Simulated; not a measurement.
**H10O2Si4 (SMILES [SiH]([SiH3])(O[SiH3])O[SiH3]): density, localisation and related maps**

| atom | x (Å) | y (Å) | z (Å) |
| --- | --- | --- | --- |
| Si | -0.0202 | 0.4069 | -0.7307 |
| Si | -0.1053 | 2.7212 | -0.2913 |
| O | 1.3544 | -0.2020 | -0.0790 |
| Si | 2.5512 | -1.2303 | 0.3726 |
| O | -1.3255 | -0.3111 | -0.0496 |
| Si | -2.4457 | -1.3898 | 0.4727 |
| H | -0.0246 | 0.1037 | -2.1798 |
| H | -0.0947 | 2.9610 | 1.1739 |
| H | -1.3425 | 3.3123 | -0.8621 |
| H | 1.0657 | 3.4065 | -0.8953 |
| H | 2.8196 | -2.2045 | -0.7094 |
| H | 2.1515 | -1.9637 | 1.5931 |
| H | 3.7796 | -0.4571 | 0.6477 |
| H | -3.3895 | -0.7124 | 1.3854 |
| H | -1.7825 | -2.5005 | 1.1915 |
| H | -3.1916 | -1.9400 | -0.6806 |

Theory: Hartree-Fock, Gaussian basis def2-SVP.

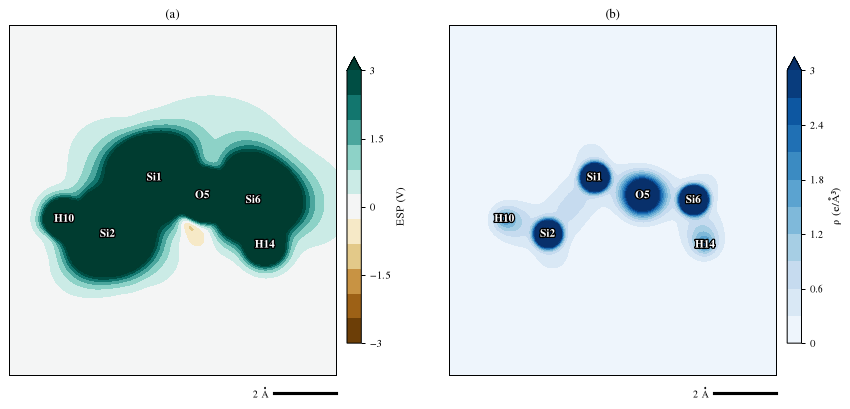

Figure 1. (a) molecular electrostatic potential; (b) electron density on the plane of atoms O5, Si6 and H14.

What do the fields say about this system?

- Atoms in the plane: Si, O and H.
- Si–O (1.64 Å): ρ at the midpoint is about 1.1 e/Å³.
- Si–Si (2.36 Å): ρ is about 0.71 e/Å³ halfway.
- Si–H (1.49 Å): ρ is about 0.76 e/Å³ halfway.
- In this plane, outside the dense part of the molecule, the potential is most negative (−0.8 V) near O5.

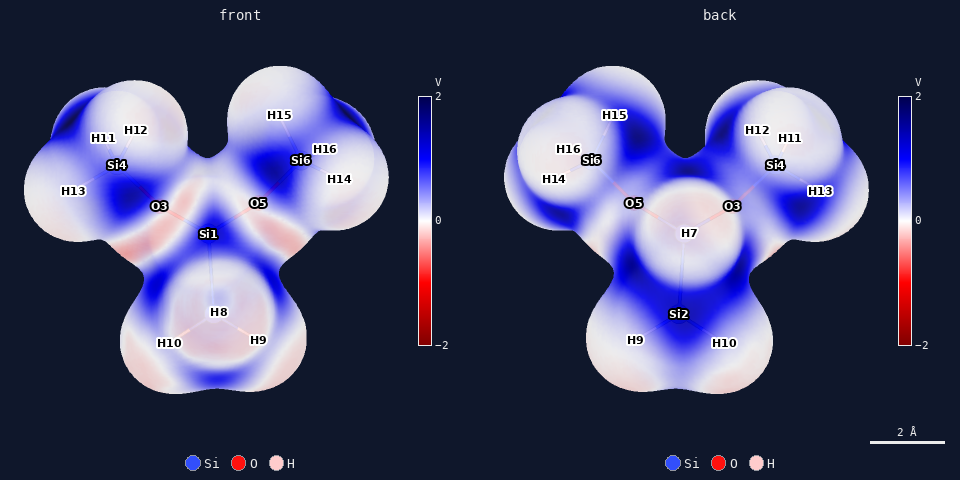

Figure 2. The molecular electrostatic potential painted on the density surface at 0.002 e/bohr³, seen from the front and from behind; red is negative and blue positive.

Describe the electrostatic potential map.

The most negative region (about −0.3 V) lies over O3 and O5, the most positive (about +1.8 V) over Si4 and Si6.

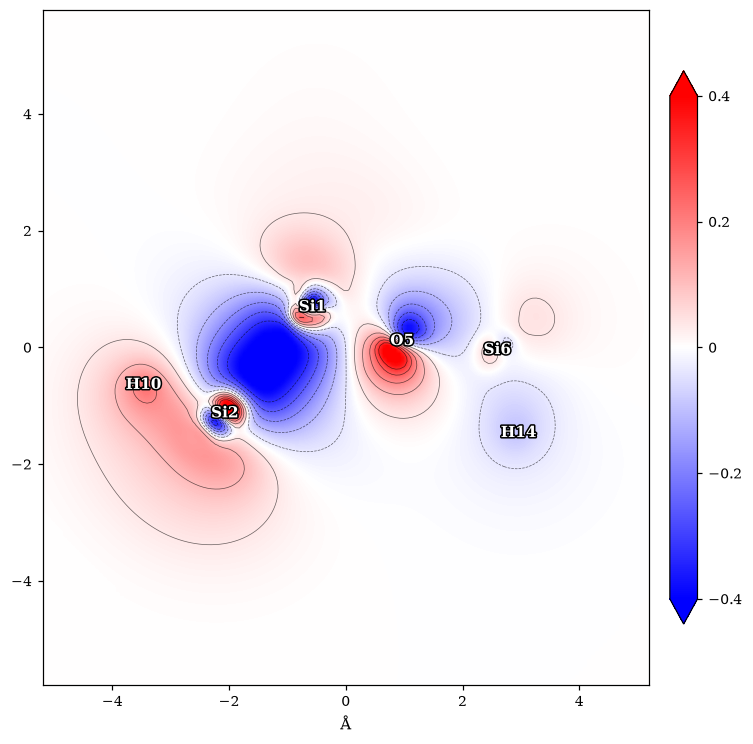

Figure 3. The HOMO on the plane of atoms Si1, Si2 and H10 (values in Å⁻³ᐟ²; the overall sign is arbitrary).

Describe this orbital and give its energy.

It lies mainly on Si2 (about 30 %), Si1 (about 30 %), H7 (about 10 %), O5 (about 5 %) and O3 (about 5 %). Its energy is −10.59 eV.

Time and hardware: the run behind this (16 atoms in its input) took 2 min on 4 threads of Arm Neoverse V2, with a peak memory of 0.44 GiB. Launch command: `dft run input.yaml --threads 4 --pin off --max-ram 10240MiB --backend cpu --events-out ev --progress --plain --runs-dir out`. The host was shared with other jobs. The program was a development build.
